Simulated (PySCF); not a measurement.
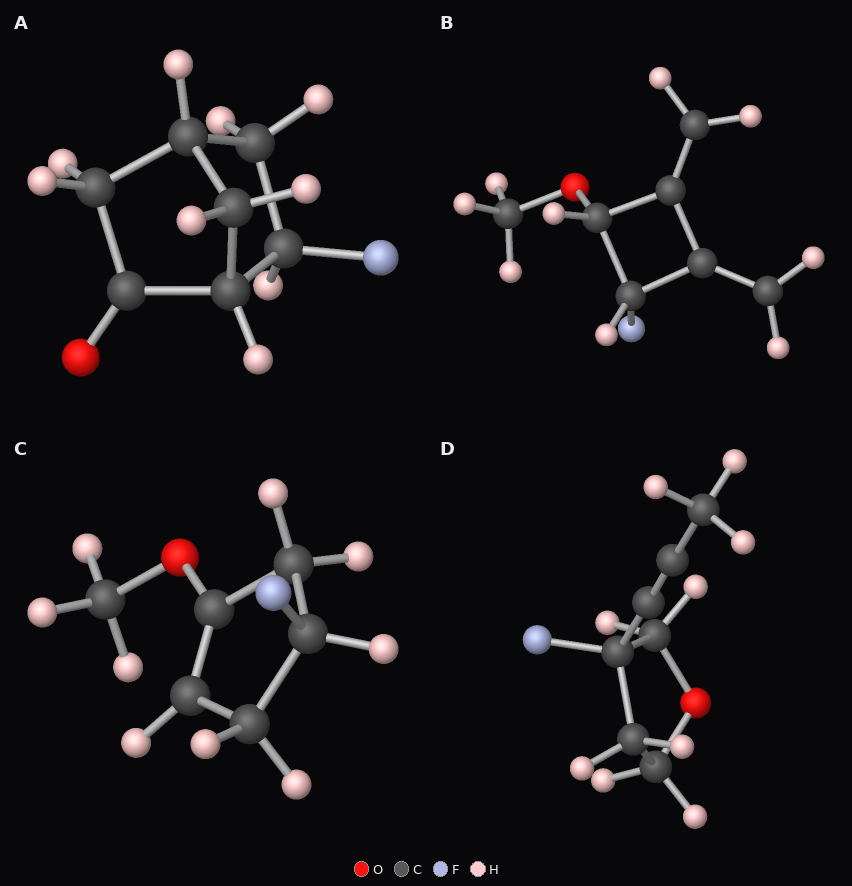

(Drawn from a calculation with PySCF.)

Which panel belongs to which SMILES?
(1) COC1=CC[C@H](F)C1
(2) O=C1C[C@@H]2C[C@@H](F)[C@H]1C2
(3) CC#C[C@]1(F)CCOC1
(4) C=C1C(=C)[C@H](F)[C@@H]1OC

Answer. A is (2), B is (4), C is (1), D is (3).

Cost: 4 timed runs behind this (inputs of 17 to 18 atoms) took 20 to 33 s of wall time each, on one thread of Arm Neoverse V1 or Arm Neoverse V2. The hosts were shared, so the times are rough.
